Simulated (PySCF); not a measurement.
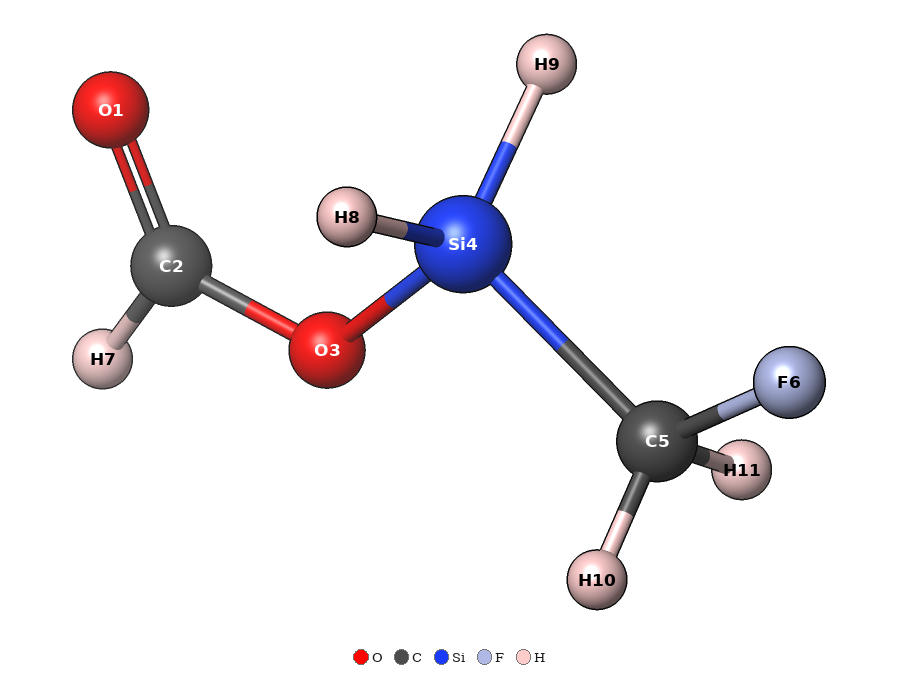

The geometry was computed by an optimisation with GFN2-xTB. No frequency run is at hand to confirm it as a minimum. Method: B3LYP/pcJ-1 indirect spin-spin coupling, non-relativistic, gas phase (PySCF 2.14.0). Isotopes: 13C, 19F, 1H, 17O, 29Si.

Give the spin–spin coupling constants of these pairs, with the number of bonds between them: O3/Si4, Si4/H8, Si4/H9, Si4/C5, C5/F6, C2/Si4, Si4/H10, Si4/F6, Si4/H11, F6/H11, F6/H10, O1/Si4, Si4/H7, F6/H8.

| pair | bonds apart | J (Hz) |
| --- | --- | --- |
| O3, Si4 | 1 | −29.7 |
| Si4, H8 | 1 | −251.5 |
| Si4, H9 | 1 | −251.7 |
| Si4, C5 | 1 | −77.2 |
| C5, F6 | 1 | −209.9 |
| C2, Si4 | 2 | 3.6 |
| Si4, H10 | 2 | 0.8 |
| Si4, F6 | 2 | −36.0 |
| Si4, H11 | 2 | 0.8 |
| F6, H11 | 2 | 53.9 |
| F6, H10 | 2 | 53.9 |
| O1, Si4 | 3 | 2.9 |
| Si4, H7 | 3 | −8.0 |
| F6, H8 | 3 | −0.5 |

Density functionals are unreliable for couplings to fluorine, so those rows may be far off.

The geometry is semi-empirical. Around Si such bond lengths and angles can be off by a tenth of an ångström or more and by several degrees, and values that hang on the shape move with them.

Cost: the B3LYP/pcJ-1 indirect spin-spin coupling run behind this (11 atoms in its input) took 49 s of wall time on one thread (processor not recorded).
